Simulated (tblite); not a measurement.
Geometry relaxation, with input and output: CH₁₄OSSi₅ (part 1 of 4)

System: CH₁₄OSSi₅.
Method: GFN2-xTB geometry optimisation, gas phase (tblite 0.8.0).

It belongs to a series of runs on one base structure; here: SiH2 inserted into a C-Si bond.

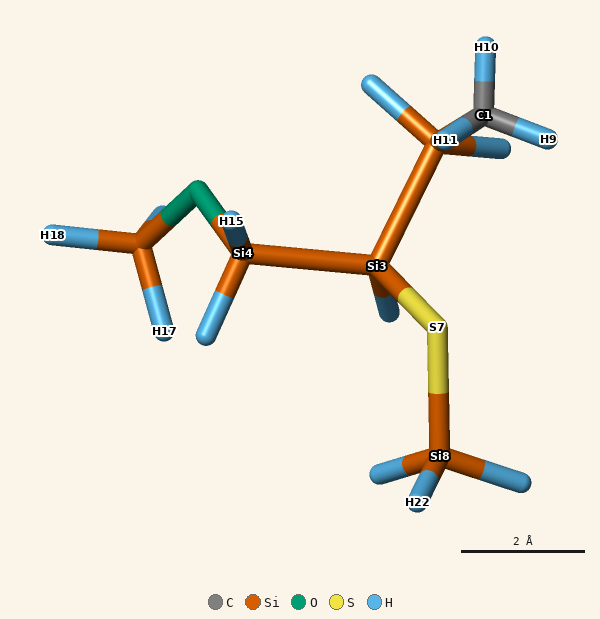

*The input geometry (stick view, seen at a tilt; atoms are numbered from 1 in the order of the input).*

Bond lengths as drawn: C–H 1.11 to 1.12 Å, C–Si 1.86 Å, H–Si 1.45 to 1.49 Å, O–Si 1.71 Å, Si–Si 2.22 to 2.24 Å and S–Si 2.14 to 2.15 Å.

Input
```
{"job": {"kind": "relax", "xc": "GFN2-xTB", "basis": "xTB"}, "charge": 0, "multiplicity": 1}
C     -2.579900    -2.295400     0.261500
Si    -1.103500    -1.974700    -0.815900
Si    -0.372000     0.093300    -0.357900
Si     1.323300     0.062600     1.077400
O      2.532800    -1.036400     0.588800
Si     3.918000    -0.241500    -0.017700
S     -2.035600     1.218500     0.411600
Si    -1.845100     3.248300    -0.237900
H     -3.510400    -1.955000    -0.259600
H     -2.659100    -3.386900     0.456900
H     -2.448900    -1.757100     1.226500
H     -0.004700    -2.895100    -0.465300
H     -1.485700    -2.060200    -2.215400
H      0.095300     0.687800    -1.636900
H      0.794600    -0.293100     2.419000
H      1.892200     1.419000     1.142300
H      3.541400     1.153000    -0.299500
H      5.014200    -0.276000     0.961000
H      4.276300    -0.872300    -1.278100
H     -2.741300     3.546400    -1.370700
H     -0.475100     3.482600    -0.677100
H     -2.137300     4.151600     0.894100
```

The first line tells a small driver script what to run in tblite; the rest is the geometry in Å.

Machine: 1 CPU thread, shared host.

Launched with:
```bash
OMP_NUM_THREADS=1 python <driver script> task.json out
```

The program's output
```
step      E/eV     max force
  0    -689.73345    2.473
  1    -689.93357    1.709
  2    -690.08169    0.842
  3    -690.14959    0.944
  4    -690.31784    0.738
  5    -690.38234    0.781
  6    -690.46386    0.695
  7    -690.51324    0.544
  8    -690.55783    0.426
  9    -690.58947    0.461
 10    -690.62477    0.505
 11    -690.65770    0.464
 12    -690.68173    0.356
 13    -690.69584    0.284
 14    -690.70694    0.259
 15    -690.72010    0.308
 16    -690.73333    0.312
 17    -690.74434    0.334
 18    -690.75380    0.260
 19    -690.76344    0.227
 20    -690.77202    0.197
 21    -690.77884    0.193
 22    -690.78411    0.178
 23    -690.78858    0.173
 24    -690.79401    0.167
 25    -690.80036    0.170
 26    -690.80553    0.165
 27    -690.80865    0.121
 28    -690.81073    0.103
 29    -690.81279    0.103
 30    -690.81554    0.133
 31    -690.81873    0.139
 32    -690.82130    0.115
 33    -690.82276    0.076
 34    -690.82357    0.076
 35    -690.82426    0.064
 36    -690.82505    0.069
 37    -690.82624    0.065
 38    -690.82677    0.059
 39    -690.82735    0.060
 40    -690.82781    0.060
 41    -690.82825    0.057
 42    -690.82862    0.059
 43    -690.82898    0.063
 44    -690.82936    0.060
 45    -690.82979    0.060
 46    -690.83024    0.071
 47    -690.83070    0.058
 48    -690.83117    0.075
 49    -690.83163    0.067
 50    -690.83203    0.049
 51    -690.83238    0.054
 52    -690.83279    0.059
 53    -690.83347    0.105
 54    -690.83476    0.146
 55    -690.83677    0.156
 56    -690.83895    0.116
 57    -690.84072    0.114
 58    -690.84226    0.083
 59    -690.84340    0.111
 60    -690.84510    0.136
 61    -690.84708    0.100
 62    -690.84967    0.133
 63    -690.85044    0.094
 64    -690.85197    0.082
 65    -690.85287    0.072
 66    -690.85389    0.088
 67    -690.85486    0.070
 68    -690.85544    0.059
 69    -690.85596    0.058
 70    -690.85645    0.072
 71    -690.85724    0.071
 72    -690.85766    0.048
 73    -690.85802    0.043
 74    -690.85829    0.041
 75    -690.85862    0.047
 76    -690.85908    0.044
 77    -690.85957    0.056
 78    -690.85989    0.047
 79    -690.86008    0.027
 80    -690.86021    0.027
 81    -690.86043    0.033
 82    -690.86085    0.062
 83    -690.86147    0.077
 84    -690.86210    0.070
 85    -690.86252    0.038
 86    -690.86274    0.032
 87    -690.86295    0.041
 88    -690.86321    0.049
 89    -690.86349    0.038
 90    -690.86382    0.043
 91    -690.86420    0.046
 92    -690.86461    0.064
 93    -690.86498    0.058
 94    -690.86522    0.029
 95    -690.86536    0.026
 96    -690.86553    0.031
 97    -690.86578    0.052
 98    -690.86610    0.057
 99    -690.86637    0.035
100    -690.86654    0.028
101    -690.86665    0.026
102    -690.86682    0.040
103    -690.86707    0.044
104    -690.86741    0.033
105    -690.86779    0.040
106    -690.86817    0.038
107    -690.86860    0.042
108    -690.86903    0.045
109    -690.86936    0.037
110    -690.86961    0.038
111    -690.87003    0.044
112    -690.87049    0.060
113    -690.87134    0.079
114    -690.87236    0.071
115    -690.87320    0.066
116    -690.87386    0.054
117    -690.87452    0.055
118    -690.87505    0.076
119    -690.87589    0.067
120    -690.87651    0.060
121    -690.87734    0.063
122    -690.87785    0.059
123    -690.87877    0.047
124    -690.87942    0.053
125    -690.87976    0.047
126    -690.88015    0.050
127    -690.88055    0.059
128    -690.88107    0.051
129    -690.88159    0.047
130    -690.88210    0.053
131    -690.88248    0.047
132    -690.88284    0.043
133    -690.88320    0.045
134    -690.88363    0.059
135    -690.88408    0.062
136    -690.88457    0.057
137    -690.88506    0.045
138    -690.88566    0.049
139    -690.88640    0.069
140    -690.88738    0.075
141    -690.88858    0.097
142    -690.88986    0.097
143    -690.89029    0.118
144    -690.89140    0.053
145    -690.89174    0.047
146    -690.89224    0.042
147    -690.89258    0.038
148    -690.89299    0.056
149    -690.89333    0.054
150    -690.89368    0.040
151    -690.89401    0.029
152    -690.89431    0.027
153    -690.89456    0.034
154    -690.89480    0.032
155    -690.89507    0.041
156    -690.89541    0.048
157    -690.89583    0.047
158    -690.89623    0.050
159    -690.89649    0.051
160    -690.89674    0.047
161    -690.89693    0.044
162    -690.89721    0.030
163    -690.89737    0.035
164    -690.89756    0.034
165    -690.89770    0.026
166    -690.89787    0.034
167    -690.89809    0.037
168    -690.89838    0.042
169    -690.89871    0.038
170    -690.89904    0.035
171    -690.89933    0.039
172    -690.89962    0.039
173    -690.89988    0.032
174    -690.90009    0.039
175    -690.90027    0.036
176    -690.90045    0.028
177    -690.90063    0.030
178    -690.90080    0.025
179    -690.90093    0.026
180    -690.90102    0.021
181    -690.90110    0.022
182    -690.90120    0.027
183    -690.90133    0.033
184    -690.90147    0.033
185    -690.90160    0.029
186    -690.90171    0.025
187    -690.90178    0.020
188    -690.90184    0.020
189    -690.90192    0.021
190    -690.90204    0.027
191    -690.90223    0.038
192    -690.90251    0.043
193    -690.90284    0.042
194    -690.90318    0.033
195    -690.90347    0.034
196    -690.90371    0.035
197    -690.90392    0.046
198    -690.90418    0.041
199    -690.90450    0.038
200    -690.90491    0.039
201    -690.90511    0.038
202    -690.90532    0.034
203    -690.90549    0.037
204    -690.90565    0.041
205    -690.90578    0.031
206    -690.90588    0.021
207    -690.90596    0.018
208    -690.90602    0.023
209    -690.90607    0.022
210    -690.90613    0.016
211    -690.90618    0.014
212    -690.90621    0.016
213    -690.90625    0.019
214    -690.90629    0.017
215    -690.90634    0.013
216    -690.90639    0.017
217    -690.90643    0.015
218    -690.90647    0.015
219    -690.90652    0.014
220    -690.90656    0.014
221    -690.90661    0.011
222    -690.90666    0.013
223    -690.90671    0.016
224    -690.90679    0.017
225    -690.90686    0.021
226    -690.90693    0.018
227    -690.90697    0.018
228    -690.90700    0.017
229    -690.90704    0.015
230    -690.90710    0.017
231    -690.90714    0.020
232    -690.90718    0.019
233    -690.90722    0.017
234    -690.90728    0.022
235    -690.90734    0.025
236    -690.90740    0.023
237    -690.90746    0.023
238    -690.90754    0.019
239    -690.90762    0.024
240    -690.90770    0.023
241    -690.90777    0.018
242    -690.90784    0.018
243    -690.90791    0.015
244    -690.90797    0.016
245    -690.90803    0.017
246    -690.90809    0.014
247    -690.90813    0.015
248    -690.90817    0.012
249    -690.90821    0.011
250    -690.90824    0.012
251    -690.90827    0.011
252    -690.90830    0.010
253    -690.90834    0.015
254    -690.90838    0.016
255    -690.90841    0.009
```

Trajectory as extended XYZ (Å, eV, eV/Å), 37 of the 256 frames kept, from step=0 to step=255
```
22
Properties=species:S:1:pos:R:3:forces:R:3 step=0 energy=-689.73345
C    -2.5799   -2.2954    0.2615   -1.0260  -0.5290   0.5160
Si   -1.1035   -1.9747   -0.8159    0.3970  -0.5680  -0.4810
Si   -0.3720    0.0933   -0.3579    0.2040   0.4920  -1.1320
Si    1.3233    0.0626    1.0774    0.8880  -0.6040   1.0330
O     2.5328   -1.0364    0.5888    0.3090   2.4500  -0.1380
Si    3.9180   -0.2415   -0.0177   -0.6460  -0.7320   0.2820
S    -2.0356    1.2185    0.4116   -0.2620   0.4050   0.0720
Si   -1.8451    3.2483   -0.2379   -0.0380   0.5800  -0.0560
H    -3.5104   -1.9550   -0.2596    0.7370  -0.2880   0.7800
H    -2.6591   -3.3869    0.4569   -0.2470   0.7990   0.0480
H    -2.4489   -1.7571    1.2265   -0.4360  -0.4730  -0.6810
H    -0.0047   -2.8951   -0.4653   -0.1550  -0.0520  -0.1970
H    -1.4857   -2.0602   -2.2154   -0.0120  -0.3300  -0.3290
H     0.0953    0.6878   -1.6369   -0.2430   0.2220   0.0990
H     0.7946   -0.2931    2.4190    0.5510  -0.0860  -0.2060
H     1.8922    1.4190    1.1423   -0.0060  -0.0930   0.3660
H     3.5414    1.1530   -0.2995    0.2780  -0.1700  -0.0650
H     5.0142   -0.2760    0.9610   -0.3230  -0.0930  -0.0450
H     4.2763   -0.8723   -1.2781   -0.1220  -0.1950   0.0470
H    -2.7413    3.5464   -1.3707    0.0960  -0.2320   0.2790
H    -0.4751    3.4826   -0.6771    0.0580  -0.1110   0.0220
H    -2.1373    4.1516    0.8941   -0.0030  -0.3910  -0.2170
22
Properties=species:S:1:pos:R:3:forces:R:3 step=7 energy=-690.51324
C    -2.6001   -2.3578    0.2624   -0.2640   0.0540   0.1080
Si   -1.1125   -2.0174   -0.8914   -0.2140  -0.1530   0.1650
Si   -0.3313    0.1271   -0.4591   -0.0790   0.0620  -0.1620
Si    1.2624    0.1656    1.1835    0.5080  -0.0790   0.1770
O     2.5462   -0.6940    0.6027   -0.1570  -0.0890  -0.0840
Si    3.9629   -0.2337   -0.0630   -0.2750  -0.0250   0.1960
S    -2.0159    1.2926    0.3729    0.0210  -0.2540  -0.0440
Si   -1.8099    3.3066   -0.2589   -0.0510   0.0450   0.0150
H    -3.5221   -1.9777   -0.1735    0.0340  -0.1020  -0.1780
H    -2.7677   -3.4065    0.5170    0.1400   0.1490  -0.1780
H    -2.5221   -1.8100    1.2021    0.2720  -0.0710  -0.0550
H    -0.0279   -2.9639   -0.5400   -0.1510   0.0630  -0.1450
H    -1.4869   -2.2141   -2.3087    0.0110  -0.1400   0.1550
H     0.0468    0.8429   -1.7164   -0.1030  -0.0520   0.2650
H     0.9616   -0.4031    2.5187    0.1360   0.0880  -0.3220
H     1.8994    1.4769    1.3280   -0.2080   0.2650   0.3250
H     3.6777    1.1604   -0.3624    0.3270   0.2570  -0.2480
H     4.9596   -0.3400    0.9985    0.0460  -0.0970  -0.0970
H     4.2165   -0.9986   -1.2843   -0.1170  -0.0490   0.2030
H    -2.7611    3.4964   -1.3502    0.0820   0.0480   0.0090
H    -0.4248    3.4646   -0.6819   -0.0160   0.1010  -0.0140
H    -2.1613    4.1034    0.9110    0.0580  -0.0190  -0.0910
22
Properties=species:S:1:pos:R:3:forces:R:3 step=14 energy=-690.70694
C    -2.6355   -2.3659    0.2555   -0.0160  -0.0080   0.0040
Si   -1.1581   -2.0351   -0.8956    0.1330   0.0340  -0.0180
Si   -0.3024    0.1114   -0.4553   -0.2230   0.1310   0.0080
Si    1.2908    0.2577    1.2117    0.0120  -0.0730   0.0320
O     2.5267   -0.5957    0.5645   -0.0410   0.1680  -0.0500
Si    3.9601   -0.1919   -0.0663    0.0390  -0.1090   0.0110
S    -2.0188    1.2699    0.3338   -0.0180  -0.1770   0.0230
Si   -1.7967    3.2923   -0.2639   -0.0430   0.0040   0.0060
H    -3.5594   -2.0003   -0.1850    0.0330   0.0450   0.0500
H    -2.7810   -3.4168    0.4904    0.0630  -0.0080  -0.0800
H    -2.4874   -1.8392    1.1956   -0.0700   0.0110  -0.0260
H    -0.0820   -2.9950   -0.6129    0.0550  -0.0530   0.0880
H    -1.5045   -2.3428   -2.2922   -0.1170   0.0660  -0.0280
H    -0.0024    0.9055   -1.6823    0.0400  -0.1830   0.1600
H     1.0805   -0.4366    2.4878   -0.0840   0.0270  -0.0380
H     1.8147    1.5919    1.5505   -0.0750   0.0310   0.0340
H     3.8830    1.2031   -0.4715    0.0990   0.1400  -0.0700
H     4.9441   -0.4016    0.9765    0.1610   0.0130   0.1340
H     4.1284   -1.0765   -1.1978   -0.0140  -0.1510  -0.1810
H    -2.7409    3.4990   -1.3511    0.0120   0.0490  -0.0740
H    -0.4188    3.5009   -0.6864    0.0230   0.0270  -0.0060
H    -2.1507    4.0850    0.9013    0.0310   0.0140   0.0220
22
Properties=species:S:1:pos:R:3:forces:R:3 step=21 energy=-690.77884
C    -2.6308   -2.3656    0.2379   -0.0640  -0.0450   0.0610
Si   -1.1504   -2.0511   -0.9006    0.1070   0.1560  -0.0370
Si   -0.3493    0.1043   -0.4002    0.0380   0.0060   0.0790
Si    1.2784    0.3133    1.2399   -0.0930  -0.0460  -0.0960
O     2.5325   -0.4180    0.4965    0.0190   0.0790   0.0370
Si    4.0222   -0.1959   -0.1003   -0.0590   0.0360   0.0070
S    -2.0915    1.2486    0.3307    0.0460   0.0280  -0.0760
Si   -1.8052    3.2734   -0.2680   -0.0100  -0.0130   0.0110
H    -3.5576   -1.9902   -0.1796   -0.0320   0.0240  -0.1060
H    -2.7576   -3.4232    0.4306   -0.0790  -0.1170   0.0550
H    -2.5027   -1.8608    1.1885    0.0540  -0.0060   0.1060
H    -0.0857   -3.0267   -0.6020   -0.0130   0.0270  -0.0010
H    -1.5727   -2.3573   -2.2806    0.0360   0.0660   0.0060
H     0.0055    0.8617   -1.6213   -0.0050  -0.0390   0.0000
H     1.0871   -0.4604    2.4690   -0.0210  -0.0530   0.0270
H     1.7111    1.6483    1.6821   -0.0070   0.0300  -0.0370
H     4.0776    1.2001   -0.5502    0.1020  -0.1080  -0.0390
H     4.9785   -0.4224    0.9864   -0.0430  -0.0230  -0.1070
H     4.0683   -1.1650   -1.1946    0.0630   0.0660   0.0780
H    -2.7112    3.5204   -1.3796   -0.0300   0.0080  -0.0230
H    -0.4281    3.5181   -0.6809    0.0300  -0.0950   0.0160
H    -2.1288    4.0678    0.9035   -0.0410   0.0200   0.0400
22
Properties=species:S:1:pos:R:3:forces:R:3 step=28 energy=-690.81073
C    -2.6370   -2.3884    0.2412   -0.0230  -0.0160   0.0110
Si   -1.1529   -2.0360   -0.8879    0.0220  -0.0160   0.0090
Si   -0.3665    0.1111   -0.3595    0.0230  -0.0650  -0.0010
Si    1.2499    0.3520    1.2752   -0.0080   0.0020  -0.0930
O     2.5398   -0.2304    0.4718    0.0610  -0.0420  -0.0060
Si    4.0423   -0.1836   -0.1228    0.0690   0.0150  -0.0050
S    -2.1299    1.2498    0.2908   -0.0600   0.0280  -0.0030
Si   -1.8138    3.2800   -0.2718    0.0050  -0.0530   0.0060
H    -3.5437   -1.9873   -0.1996   -0.0470   0.0210   0.0500
H    -2.7913   -3.4478    0.4150   -0.0130  -0.0400  -0.0200
H    -2.5056   -1.9076    1.2058   -0.0360  -0.0020   0.0280
H    -0.0977   -3.0249   -0.6066    0.0350   0.0220  -0.0060
H    -1.5865   -2.3263   -2.2693    0.0600   0.0810   0.0210
H     0.0078    0.8259   -1.5935    0.0210   0.0330  -0.0690
H     1.0948   -0.5035    2.4565    0.0200  -0.0120   0.0120
H     1.6227    1.6885    1.7567   -0.0240   0.0500   0.0290
H     4.2810    1.1616   -0.6454   -0.0240  -0.0110  -0.0330
H     4.9842   -0.4634    0.9566   -0.0140  -0.0300   0.0490
H     4.0534   -1.2097   -1.1603   -0.0420   0.0120   0.0080
H    -2.7022    3.5359   -1.3977   -0.0020   0.0400   0.0220
H    -0.4206    3.4678   -0.6633   -0.0030  -0.0290   0.0210
H    -2.1385    4.0557    0.9152   -0.0200   0.0150  -0.0320
22
Properties=species:S:1:pos:R:3:forces:R:3 step=35 energy=-690.82426
C    -2.6514   -2.4029    0.2517    0.0350   0.0130  -0.0260
Si   -1.1523   -2.0326   -0.8622   -0.0290  -0.0350   0.0020
Si   -0.3693    0.1131   -0.3647    0.0210  -0.0150   0.0540
Si    1.2536    0.3611    1.2622   -0.0100   0.0180  -0.0140
O     2.5644   -0.1951    0.4742    0.0010   0.0290   0.0100
Si    4.0672   -0.1797   -0.1239   -0.0220  -0.0170  -0.0130
S    -2.1542    1.2391    0.2700    0.0090   0.0110  -0.0180
Si   -1.8196    3.2706   -0.2707   -0.0020  -0.0230   0.0030
H    -3.5539   -1.9810   -0.1820    0.0060  -0.0210   0.0240
H    -2.8144   -3.4666    0.4023   -0.0010   0.0380  -0.0220
H    -2.5237   -1.9372    1.2258   -0.0100  -0.0540  -0.0020
H    -0.0777   -3.0101   -0.6050   -0.0350   0.0220   0.0120
H    -1.5539   -2.2588   -2.2634    0.0110   0.0030   0.0240
H     0.0138    0.8131   -1.6055   -0.0110   0.0350  -0.0520
H     1.1029   -0.5094    2.4368    0.0260   0.0120  -0.0260
H     1.5812    1.7034    1.7669    0.0080   0.0080   0.0000
H     4.3271    1.1448   -0.6899   -0.0100  -0.0180   0.0370
H     4.9829   -0.4887    0.9698    0.0150   0.0180   0.0150
H     4.0401   -1.2135   -1.1521   -0.0070  -0.0270  -0.0160
H    -2.7008    3.5641   -1.3924    0.0090   0.0070  -0.0140
H    -0.4174    3.4246   -0.6432   -0.0090   0.0030   0.0120
H    -2.1549    4.0614    0.9027    0.0040  -0.0050   0.0110
```

Timing: the GFN2-xTB geometry optimisation behind this (22 atoms in its input) needed 6.7 s of wall time on one thread of Arm Neoverse N1, with a peak memory of 0.19 GiB. The machine was shared with other jobs, which can slow a run.
